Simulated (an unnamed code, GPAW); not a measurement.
**A 6-layer slab of Mo(100): simulated STM images**

Wanted: filled- and empty-state images of a 6-layer slab of Mo(100), with its work function.

Calculated with GPAW 26.7.0 and the unnamed code; unnamed-code plane waves; slab in vacuum with a dipole correction, relaxation, in the first sound run; inputs show where later runs differ.

## Step 1: Starting point

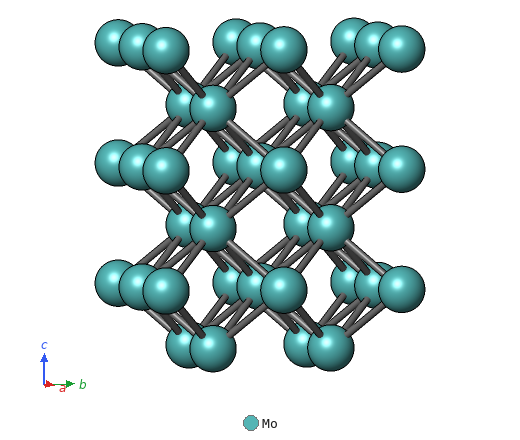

The starting structure, seen from the side, with the c axis up (molybdenum teal). 2×2×1 cells are drawn. Some periodic images of atoms are drawn too.

The cell holds 6 atoms: 6 Mo. Cell: a = 3.150 Å, b = 3.150 Å, c = 21.875 Å, α = 90.0°, β = 90.0°, γ = 90.0°. Vacuum lies along c.

## Step 2: Relaxation

The atoms are relaxed first, since the surface dipole, and with it the work function, follows the positions of the outer layers. The lowest 3 atoms are held at bulk positions and keep their forces.

File input.yaml:

```yaml
crystal:
  lattice:
    - [3.15, 0.0, 0.0]
    - [0.0, 3.15, 0.0]
    - [0.0, 0.0, 21.875]
  atoms:
    - { symbol: Mo, position: [0.5, 0.5, 0.32] }
    - { symbol: Mo, position: [0.0, 0.0, 0.392] }
    - { symbol: Mo, position: [0.5, 0.5, 0.464] }
    - { symbol: Mo, position: [0.0, 0.0, 0.536] }
    - { symbol: Mo, position: [0.5, 0.5, 0.608] }
    - { symbol: Mo, position: [0.0, 0.0, 0.68] }
kpoints:
  mp_grid: { grid: [10, 10, 1] }
hamiltonian:
  xc: pbe
scf:
  occupations: { method: fermi_dirac, width: 0.1 }
efield:
  axis: 3
  dipole_correction: true
  ramp_width: 0.05
relax:
  f_tol: 0.02
  max_steps: 60
  constraints: [{ sites: [0, 1, 2] }]
output:
  write_potential: true
  write_density: true
  volumetric_format: npy
```

Command:

```bash
$ dft run input.yaml --threads 4 --pin off --max-ram 8192MiB --backend cpu --events-out ev --progress --plain --runs-dir out
```

Numbers of over 12 decimals in the logs are rounded to 6 here.

Output:

```text
Engine: dft, x86_64-unknown-linux-gnu
Pseudopotentials: kind: paw
Pseudopotential: Mo, paw, valence charge 14, recommended cutoff 420 eV (normal), Mo.paw
Functional definition: PBE
  parameter kappa = 0.804
  parameter beta = 0.066725
  exchange = pbe_x(kappa = kappa, mu = beta*pi^2/3)
  correlation = pbe_c(beta = beta)
Crystal: 6 atoms, lattice volume = 217.055 Å³
Basis set: ecut = 420 eV, 4289 PW (Γ), exchange–correlation on 48×48×300 points (8 copies of the dense FFT grid, shifted against one another)
Bands: 51, of which v1, the nominal top of the filled ones, is band 42 counted from 1 (41 counted from 0)
Symmetry: 8 space group operations
k-points: 21 of 100
Non-local potential: Mo, projectors of the file, l = 0: 3, l = 1: 2, l = 2: 2, l = 3: 1
PAW form: soft (Blöchl's): semilocal exchange-correlation on the pseudo side does not see the compensation charge
PAW one-centre angular grid: Mo, 590 points (default); XC on 64 Gauss nodes
Initial density: superposition of atomic densities (neutral atoms: chi_scale 0, normalization atom), corrected by the library's trained network
Initial wavefunctions: pseudopotential atomic-orbital guess
Functional: x = pbe(κ = 0.804, μ = 0.219515), c = pbe(β = 0.066725)
SCF iter   1: F=—  HF=-29731.971474 eV  |F-HF|=—  |Δ(HF+E_count)|=         —  Δρ=6.90e-3  dr2=4.40e-1  ethr=1.77e-3  p=0.000 e·Å  D=7.35e-14 V/Å  ΔV_dip=-0.00 eV  dr2_dipole=1.16e-8  V_vac-E_F(+/−)=4.05/4.05 eV  ⟨swp⟩=8.3  Hψ=4916  notcnv=0
efield: sawtooth ramp at fractional position 0.9750 (placed from the atoms, in the widest stretch of the axis that holds none; the zero of the levels goes with the place), width 0.0500; the density the first Hamiltonian is built on has a dipole p = 0.000 e·Å; the dipole correction subtracts the counter field D = 7.35e-14 V/Å, which shifts the + side's vacuum level by -0.00 eV against the − side's; the planar-averaged density in the ramp window peaks in size at 4.5e-5 e/Å³
preconditioner: auto → LDOS  [metal: Δε(μ)=0.036 eV  Ē_g=3.681 eV  σ=0.100 eV  W_gap=0.09  n_scr=52 (ndim 8)  ℏωp=15.1 eV  f_vac=0.477  D(μ)=6.23/eV (n_scr^D=42)  β→1.0]
SCF iter   2: F=—  HF=-29731.946426 eV  |F-HF|=—  |Δ(HF+E_count)|=   2.50e-2  Δρ=2.57e-3  dr2=3.77e-2  ethr=5.24e-4  p=-0.000 e·Å  D=-5.85e-6 V/Å  ΔV_dip=0.00 eV  dr2_dipole=1.39e-9  V_vac-E_F(+/−)=3.93/3.93 eV  ⟨swp⟩=2.0  Hψ=1428  notcnv=0
SCF iter   3: F=—  HF=-29731.947011 eV  |F-HF|=—  |Δ(HF+E_count)|=   5.85e-4  Δρ=5.93e-4  dr2=1.51e-3  ethr=4.49e-5  p=-0.000 e·Å  D=-5.63e-6 V/Å  ΔV_dip=0.00 eV  dr2_dipole=1.50e-7  V_vac-E_F(+/−)=3.94/3.94 eV  ⟨swp⟩=2.0  Hψ=1343  notcnv=0
SCF iter   4: F=—  HF=-29731.947256 eV  |F-HF|=—  |Δ(HF+E_count)|=   2.45e-4  Δρ=2.71e-4  dr2=3.38e-4  ethr=1.80e-6  p=-0.000 e·Å  D=-1.14e-7 V/Å  ΔV_dip=0.00 eV  dr2_dipole=3.25e-8  V_vac-E_F(+/−)=3.93/3.93 eV  ⟨swp⟩=3.2  Hψ=2168  notcnv=0
SCF iter   5: F=—  HF=-29731.947235 eV  |F-HF|=—  |Δ(HF+E_count)|=   2.06e-5  Δρ=9.71e-5  dr2=3.41e-5  ethr=4.02e-7  p=-0.000 e·Å  D=-9.05e-8 V/Å  ΔV_dip=0.00 eV  dr2_dipole=9.04e-9  V_vac-E_F(+/−)=3.93/3.93 eV  ⟨swp⟩=2.0  Hψ=1494  notcnv=0
SCF iter   6: F=-29731.947245 eV  HF=-29731.947247 eV  |F-HF|=1.79e-6  |Δ(HF+E_count)|=   1.19e-5  Δρ=3.89e-5  dr2=5.34e-6  ethr=1.19e-8  p=-0.000 e·Å  D=-3.84e-7 V/Å  ΔV_dip=0.00 eV  dr2_dipole=9.72e-10  V_vac-E_F(+/−)=3.93/3.93 eV  ⟨swp⟩=13.1  Hψ=10643  notcnv=0
SCF 1 converged in 6 iterations: F = -29731.947245 eV  dr2 = 5.34e-6
  Residual-converged pass: ⟨swp⟩=1.0  Hψ=1155  notcnv=0  max |occ|·‖R‖ = 7.1e-9 eV (tolerance 1.0e-8 eV)  dr2=5.34e-6  dr2_onsite=8.55e-8  max |Δocc| = 4.6e-11
  greatest PAW one-centre occupation: 0.998 electrons in one spin orbital (limit 2), on the Mo atom at site 5 (counted from 0), in its partial waves of l = 0
relax step   1: F+E_penalty+E_count = -29731.94724521 eV  Δ(F+E_penalty+E_count) = +0.000e0 eV  max|allowed force component| = 1.467e0 eV/Å  Δτ_max = 0.0000 Å  (6 SCF iters, dr2 threshold 1.00e-5 eV, accepted)
Initial density: handed on by an earlier stage of this run
Initial wavefunctions: those handed on with the density
iter 1 solved again at ethr=2.01e-3 eV; its pass at ethr=3.10e-3 eV (dr2=1.69e0 eV) is discarded
SCF iter   1: F=—  HF=-29732.050558 eV  |F-HF|=—  |Δ(HF+E_count)|=         —  Δρ=1.26e-2  dr2=1.99e0  ethr=2.01e-3  p=-0.000 e·Å  D=-8.95e-9 V/Å  ΔV_dip=0.00 eV  dr2_dipole=9.07e-1  V_vac-E_F(+/−)=4.01/4.01 eV  ⟨swp⟩=1.0  Hψ=3889  notcnv=0
efield: sawtooth ramp at fractional position 0.9750 (handed on by an earlier solve), width 0.0500; the density the first Hamiltonian is built on has a dipole p = -0.000 e·Å; the dipole correction subtracts the counter field D = -8.95e-9 V/Å, which shifts the + side's vacuum level by +0.00 eV against the − side's; the planar-averaged density in the ramp window peaks in size at 6.9e-6 e/Å³
preconditioner: auto → LDOS  [metal: Δε(μ)=0.048 eV  Ē_g=3.813 eV  σ=0.100 eV  W_gap=0.12  n_scr=52 (ndim 8)  ℏωp=15.1 eV  f_vac=0.488  D(μ)=6.25/eV (n_scr^D=42)  β→1.0]
SCF iter   2: F=—  HF=-29732.031580 eV  |F-HF|=—  |Δ(HF+E_count)|=   1.90e-2  Δρ=7.71e-3  dr2=3.67e-1  ethr=2.01e-3  p=-0.001 e·Å  D=-9.66e-4 V/Å  ΔV_dip=0.02 eV  dr2_dipole=9.27e-3  V_vac-E_F(+/−)=3.93/3.91 eV  ⟨swp⟩=2.5  Hψ=2007  notcnv=0
SCF iter   3: F=—  HF=-29732.008892 eV  |F-HF|=—  |Δ(HF+E_count)|=   2.27e-2  Δρ=4.55e-3  dr2=1.17e-1  ethr=4.37e-4  p=-0.001 e·Å  D=-1.03e-3 V/Å  ΔV_dip=0.02 eV  dr2_dipole=4.53e-4  V_vac-E_F(+/−)=3.96/3.93 eV  ⟨swp⟩=2.5  Hψ=1846  notcnv=0
SCF iter   4: F=—  HF=-29731.997161 eV  |F-HF|=—  |Δ(HF+E_count)|=   1.17e-2  Δρ=5.37e-4  dr2=1.76e-3  ethr=1.39e-4  p=-0.001 e·Å  D=-8.69e-4 V/Å  ΔV_dip=0.02 eV  dr2_dipole=1.24e-4  V_vac-E_F(+/−)=3.95/3.93 eV  ⟨swp⟩=2.3  Hψ=1533  notcnv=0
SCF iter   5: F=—  HF=-29731.996876 eV  |F-HF|=—  |Δ(HF+E_count)|=   2.85e-4  Δρ=3.18e-4  dr2=5.30e-4  ethr=2.09e-6  p=-0.001 e·Å  D=-4.62e-4 V/Å  ΔV_dip=0.01 eV  dr2_dipole=2.94e-5  V_vac-E_F(+/−)=3.94/3.93 eV  ⟨swp⟩=2.2  Hψ=1608  notcnv=0
SCF iter   6: F=-29731.996839 eV  HF=-29731.996860 eV  |F-HF|=2.06e-5  |Δ(HF+E_count)|=   1.56e-5  Δρ=8.10e-5  dr2=2.98e-5  ethr=1.19e-7  p=-0.000 e·Å  D=-2.15e-4 V/Å  ΔV_dip=0.00 eV  dr2_dipole=9.81e-9  V_vac-E_F(+/−)=3.93/3.93 eV  ⟨swp⟩=12.5  Hψ=10955  notcnv=0
SCF 2 converged in 6 iterations: F = -29731.996839 eV  dr2 = 2.98e-5
  greatest PAW one-centre occupation: 0.999 electrons in one spin orbital (limit 2), on the Mo atom at site 5 (counted from 0), in its partial waves of l = 0
relax step   2: F+E_penalty+E_count = -29731.99683940 eV  Δ(F+E_penalty+E_count) = -4.959e-2 eV  max|allowed force component| = 1.368e0 eV/Å  Δτ_max = 0.1948 Å  (6 SCF iters, dr2 threshold 1.00e-4 eV, accepted)
iter 1 solved again at ethr=2.65e-3 eV; its pass at ethr=3.10e-3 eV (dr2=2.23e0 eV) is discarded
SCF iter   1: F=—  HF=-29732.128396 eV  |F-HF|=—  |Δ(HF+E_count)|=         —  Δρ=9.45e-3  dr2=2.08e0  ethr=2.65e-3  p=-0.000 e·Å  D=-2.15e-4 V/Å  ΔV_dip=0.00 eV  dr2_dipole=1.07e0  V_vac-E_F(+/−)=3.89/3.88 eV  ⟨swp⟩=1.0  Hψ=3472  notcnv=0
efield: sawtooth ramp at fractional position 0.9750 (handed on by an earlier solve), width 0.0500; the density the first Hamiltonian is built on has a dipole p = -0.000 e·Å; the dipole correction subtracts the counter field D = -2.15e-4 V/Å, which shifts the + side's vacuum level by +0.00 eV against the − side's; the planar-averaged density in the ramp window peaks in size at 7.2e-6 e/Å³
preconditioner: auto → LDOS  [metal: Δε(μ)=0.031 eV  Ē_g=3.791 eV  σ=0.100 eV  W_gap=0.08  n_scr=52 (ndim 8)  ℏωp=15.1 eV  f_vac=0.487  D(μ)=6.53/eV (n_scr^D=52)  β→1.0]
SCF iter   2: F=—  HF=-29732.096033 eV  |F-HF|=—  |Δ(HF+E_count)|=   3.24e-2  Δρ=2.67e-3  dr2=3.42e-2  ethr=2.48e-3  p=0.005 e·Å  D=3.78e-3 V/Å  ΔV_dip=-0.08 eV  dr2_dipole=3.89e-3  V_vac-E_F(+/−)=3.84/3.92 eV  ⟨swp⟩=1.3  Hψ=1079  notcnv=0
SCF iter   3: F=—  HF=-29732.095363 eV  |F-HF|=—  |Δ(HF+E_count)|=   6.70e-4  Δρ=2.90e-3  dr2=3.60e-2  ethr=4.07e-5  p=0.004 e·Å  D=3.03e-3 V/Å  ΔV_dip=-0.07 eV  dr2_dipole=1.13e-5  V_vac-E_F(+/−)=3.86/3.92 eV  ⟨swp⟩=3.0  Hψ=2290  notcnv=0
SCF iter   4: F=—  HF=-29732.090069 eV  |F-HF|=—  |Δ(HF+E_count)|=   5.29e-3  Δρ=3.85e-4  dr2=7.35e-4  ethr=4.07e-5  p=0.004 e·Å  D=2.96e-3 V/Å  ΔV_dip=-0.06 eV  dr2_dipole=1.44e-6  V_vac-E_F(+/−)=3.86/3.92 eV  ⟨swp⟩=2.2  Hψ=1480  notcnv=0
SCF iter   5: F=-29732.090006 eV  HF=-29732.090013 eV  |F-HF|=7.15e-6  |Δ(HF+E_count)|=   5.66e-5  Δρ=8.98e-5  dr2=2.59e-5  ethr=1.19e-7  p=0.003 e·Å  D=2.66e-3 V/Å  ΔV_dip=-0.06 eV  dr2_dipole=7.26e-6  V_vac-E_F(+/−)=3.87/3.92 eV  ⟨swp⟩=12.6  Hψ=11222  notcnv=0
SCF 3 converged in 5 iterations: F = -29732.090006 eV  dr2 = 2.59e-5
relax step   3: F+E_penalty+E_count = -29732.09000574 eV  Δ(F+E_penalty+E_count) = -9.317e-2 eV  max|allowed force component| = 1.585e-1 eV/Å  Δτ_max = 0.0961 Å  (5 SCF iters, dr2 threshold 1.00e-4 eV, accepted)
[...]
relax step   4: F+E_penalty+E_count = -29732.09189223 eV  Δ(F+E_penalty+E_count) = -1.886e-3 eV  max|allowed force component| = 1.068e-1 eV/Å  Δτ_max = 0.0615 Å  (8 SCF iters, dr2 threshold 1.57e-6 eV, accepted)
[...]
relax step   5: F+E_penalty+E_count = -29732.09358577 eV  Δ(F+E_penalty+E_count) = -1.694e-3 eV  max|allowed force component| = 4.204e-3 eV/Å  Δτ_max = 0.0243 Å  (7 SCF iters, dr2 threshold 7.13e-7 eV, accepted)
iter 1 solved again at ethr=2.95e-10 eV; its pass at ethr=3.10e-3 eV (dr2=2.48e-7 eV) is discarded
SCF iter   1: F=—  HF=-29732.093576 eV  |F-HF|=—  |Δ(HF+E_count)|=         —  Δρ=6.39e-6  dr2=2.48e-7  ethr=2.95e-10  p=0.003 e·Å  D=2.09e-3 V/Å  ΔV_dip=-0.05 eV  dr2_dipole=1.11e-8  V_vac-E_F(+/−)=3.88/3.92 eV  ⟨swp⟩=1.0  Hψ=2647  notcnv=0
efield: sawtooth ramp at fractional position 0.9750 (handed on by an earlier solve), width 0.0500; the density the first Hamiltonian is built on has a dipole p = 0.003 e·Å; the dipole correction subtracts the counter field D = 2.09e-3 V/Å, which shifts the + side's vacuum level by -0.05 eV against the − side's; the planar-averaged density in the ramp window peaks in size at 7.1e-6 e/Å³
preconditioner: auto → LDOS  [metal: Δε(μ)=0.027 eV  Ē_g=3.767 eV  σ=0.100 eV  W_gap=0.07  n_scr=52 (ndim 8)  ℏωp=15.1 eV  f_vac=0.485  D(μ)=6.51/eV (n_scr^D=52)  β→1.0]
SCF iter   2: F=—  HF=-29732.093586 eV  |F-HF|=—  |Δ(HF+E_count)|=   1.01e-5  Δρ=7.82e-6  dr2=3.84e-7  ethr=2.95e-10  p=0.002 e·Å  D=2.05e-3 V/Å  ΔV_dip=-0.04 eV  dr2_dipole=3.50e-13  V_vac-E_F(+/−)=3.88/3.92 eV  ⟨swp⟩=2.0  Hψ=1808  notcnv=0
SCF iter   3: F=-29732.093586 eV  HF=-29732.093586 eV  |F-HF|=3.31e-8  |Δ(HF+E_count)|=   3.39e-8  Δρ=2.41e-6  dr2=3.99e-8  ethr=1.19e-10  p=0.002 e·Å  D=2.05e-3 V/Å  ΔV_dip=-0.04 eV  dr2_dipole=8.92e-11  V_vac-E_F(+/−)=3.88/3.92 eV  ⟨swp⟩=9.0  Hψ=8364  notcnv=0
SCF 6 converged in 3 iterations: F = -29732.093586 eV  dr2 = 3.99e-8
relax step   6: F+E_penalty+E_count = -29732.09358590 eV  Δ(F+E_penalty+E_count) = -1.371e-7 eV  max|allowed force component| = 4.083e-3 eV/Å  Δτ_max = 0.0000 Å  (3 SCF iters, accepted)
NSCF: frozen V_eff on 21 k-points
the band table was solved once a step of the walk had ended and its energy, with any forces and stress, was formed, with the checks that follow a solve (5032 applications of the Hamiltonian). They found nothing against the state; the energy, forces and stress were not computed again (output.eigenvalues in the input reference)
WARN: The output density's exchange-correlation potential varies sharply where the density is thin. Do not read a vacuum level from v_tot or v_xc, or from such a field of the output density. On a cell that repeats whose density bears no net charge and no dipole along the vacuum's axis use v_es (v_loc + v_h of the components); under efield.dipole_correction with no amplitude use v_es + v_field, which holds any externa [...]
SCF converged after 3 iterations
Free energy (F): -29732.093586 eV
Harris-Foulkes:  -29732.093586 eV  (|F-HF|=3.31e-8)
Internal energy: -29731.881228 eV  (E = F + TS)
E sigma→0 (E₀):  -29731.987407 eV
Entropy (-TS):   -0.212358 eV (-35.393 meV/atom)
Fermi energy:    6.918198 eV
Dipole field:    D = 0.002036 V/Å  (p = 0.002442 e·Å, saw-weighted, corrected)
Work function:   Φ+ = 3.8775 eV   Φ− = 3.9221 eV
Levels:          The Fermi level and band energies are counted from a zero that moves with the ramp; work functions are not
--- Per-component energies (eV) ---
  E_band       = -1491.522741
  E_kinetic    = 2639.816318
  E_local      = -82198.172063  (includes V_loc(G=0)·N_el)
  E_nonlocal   = 861.244911
  E_hartree    = 39718.851965
  E_xc         = -1095.736948
  E_vxc        = -1366.943470  (∫ρ·V_xc dr)
  E_paw        = -19208.636805  (= ΣΔE_a)
  E_vpaw       = -865.206096  (= ΣTr[D̂ρ^β])
  E_aug_tail   = 0.000255  (compensation charges beyond the density's cutoff)
  E_efield     = 0.000002  (sawtooth field / dipole correction)
  E_vefield    = 0.003359  (∫n·V_field dr)
  E_ewald      = 29550.751136
  E_smearing   = -0.212358  (= −TS)
  E_closure    = 0.000000  (closes the sum)
  Σ components = -29732.093586   (vs F -29732.093586, Δ=0.00e0)
--- Forces (eV/Å), atoms counted from 1 ---
  atom   1  Mo     0.00000000     0.00000000     1.49982418
  atom   2  Mo    -0.00000000    -0.00000000    -1.61980840
  atom   3  Mo     0.00000000    -0.00000000     0.12642496
  atom   4  Mo    -0.00000000    -0.00000000    -0.00408340
  atom   5  Mo    -0.00000000     0.00000000    -0.00366272
  atom   6  Mo     0.00000000     0.00000000     0.00135111
  max |Σ_I F_I| component: 4.57e-5 eV/Å
--- Band table (eV; the first three rows and the last of 21) ---
  k-point 0: bands = [... 38 lower, 5.9943, 6.4391, 6.5278, 6.5278, 6.8524, 6.9256, 7.2632, 7.3906, ... 5 higher]
  k-point 1: bands = [... 38 lower, 6.1551, 6.3301, 6.4595, 6.7306, 6.8957, 6.9807, 7.1390, 7.4905, ... 5 higher]
  k-point 2: bands = [... 38 lower, 5.8734, 6.1582, 6.3483, 6.8172, 6.9440, 7.2521, 7.6425, 7.7247, ... 5 higher]
  k-point 20: bands = [... 38 lower, 6.7982, 6.7982, 8.4370, 8.5152, 8.9710, 8.9966, 8.9966, 9.0152, ... 5 higher]
--- Relaxed structure (6 steps of the walk, 6 accepted, 0 SCFs on fresh bases) ---
  F+E_penalty+E_count = -29732.09358590 eV   max|allowed force component| = 4.083e-3 eV/Å
  atoms:
    - { symbol: Mo, position: [0.500000, 0.500000, 0.32] }
    - { symbol: Mo, position: [0.0, 0.0, 0.392000] }
    - { symbol: Mo, position: [0.500000, 0.500000, 0.464] }
    - { symbol: Mo, position: [-1.123951669011196e-18, 0.0, 0.535167] }
    - { symbol: Mo, position: [0.500000, 0.500000, 0.610005] }
    - { symbol: Mo, position: [-8.837945775679988e-18, 0, 0.673450] }
```

It took 18 s on 4 threads of Intel Xeon Platinum 8488C (Sapphire Rapids), shared host; peak memory 0.69 GiB.

Relaxation path:

| step | energy less that of the first step (eV) | largest force component (eV/Å) |
| --- | --- | --- |
| 1 | 0.0000 | 1.4666 |
| 2 | -0.0496 | 1.3683 |
| 3 | -0.1428 | 0.1585 |
| 4 | -0.1446 | 0.1068 |
| 5 | -0.1463 | 0.0042 |
| 6 | -0.1463 | 0.0041 |

Forces are held to the 8 operations that the run works with; a distortion that breaks them can't arise in this run.

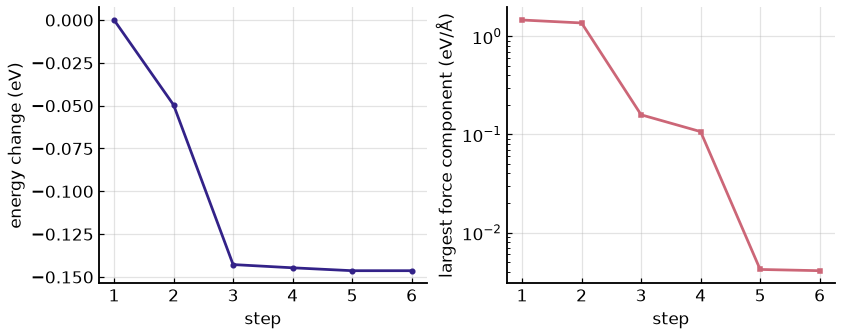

Energy and largest force along the relaxation.

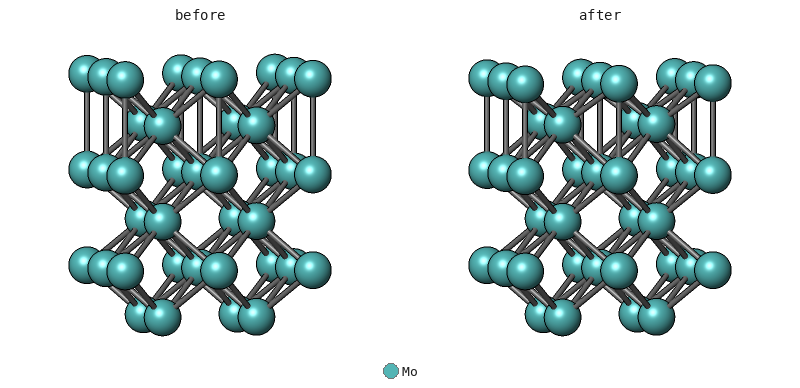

Before and after, at one scale.

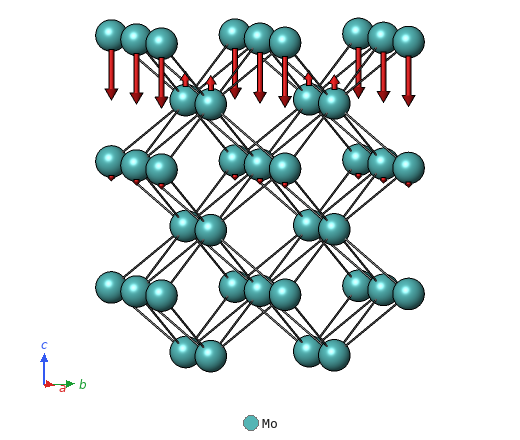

Displacements in the relaxation, exaggerated; the longest in the cell stands for 0.14 Å. 2×2×1 cells are drawn. Some periodic images of atoms are drawn too.

The atoms that moved most (Å):

| atom | dx | dy | dz | length |
| --- | --- | --- | --- | --- |
| Mo6 | 0.000 | 0.000 | -0.143 | 0.143 |
| Mo5 | 0.000 | 0.000 | 0.044 | 0.044 |
| Mo4 | 0.000 | 0.000 | -0.018 | 0.018 |

The relaxed structure:

```cif
data_structure
_symmetry_space_group_name_H-M 'P 1'
_symmetry_Int_Tables_number 1
_cell_length_a 3.1500
_cell_length_b 3.1500
_cell_length_c 21.8750
_cell_angle_alpha 90.000
_cell_angle_beta 90.000
_cell_angle_gamma 90.000
_cell_volume 217.05
loop_
_atom_site_label
_atom_site_type_symbol
_atom_site_fract_x
_atom_site_fract_y
_atom_site_fract_z
_atom_site_occupancy
Mo1 Mo 0.50000 0.50000 0.32000 1
Mo2 Mo 0.00000 0.00000 0.39200 1
Mo3 Mo 0.50000 0.50000 0.46400 1
Mo4 Mo 0.00000 0.00000 0.53517 1
Mo5 Mo 0.50000 0.50000 0.61000 1
Mo6 Mo 0.00000 0.00000 0.67345 1
```

This step gave:

```yaml
free_energy: -29732.0936 eV
smearing_term_ts: 0.2124 eV
symmetry_operations: 8
upper_work_function: 3.878 eV
lower_work_function: 3.922 eV
dipole_along_the_normal: 0.002442 e·Å
dipole_field: 0.002036 V/Å
vacuum_level_above: 10.80 eV
vacuum_level_below: 10.84 eV
```

The electrostatic potential energy of an electron (with the applied field's), less the Fermi level, planar mean oscillates, so the rows of the table below give means over windows of 1.6 Å about each position, cut where the curve ends. Its maxima inside the range that stand out by 2 % of the span (Å: eV): 7.7: -8.50, 9.3: -8.95, 10.9: -9.07, 12.5: -7.85, 14.0: -12.2. Its minima: 7.0: -15.7, 8.6: -16.2, 10.2: -16.2, 11.7: -16.1, 13.4: -16.4, 14.7: -16.1.

Table of electrostatic potential energy of an electron (with the applied field's), less the Fermi level, planar mean by z; means over each step:

| z (Å) | electrostatic potential energy of an electron (with the applied field's), less the Fermi level, planar mean (eV) |
| --- | --- |
| 0.80 | 3.92 |
| 2.40 | 3.92 |
| 4.00 | 3.83 |
| 5.60 | 1.01 |
| 7.20 | -11.9 |
| 8.80 | -12.6 |
| 10.40 | -12.7 |
| 12.00 | -12.3 |
| 13.60 | -13.9 |
| 15.20 | -8.54 |
| 16.80 | 3.26 |
| 18.40 | 3.86 |
| 20.00 | 3.88 |
| 21.60 | 3.88 |

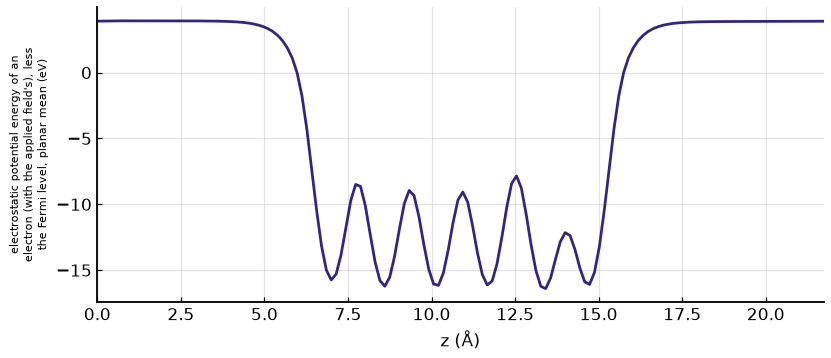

Electrostatic potential energy of an electron (with the applied field's), less the Fermi level, planar mean against z.

(Part 1 of 3 ends here.)

[Logs are printed without paths, hosts, clocks, repeated set-up lines and the standing remarks that a program may print on its own settings, such as how far it seeks lower states.]

[Hosts, paths, dates, database ids (printed as entryN), source tags and the programs' standing remarks are cut or masked in the printed files.]
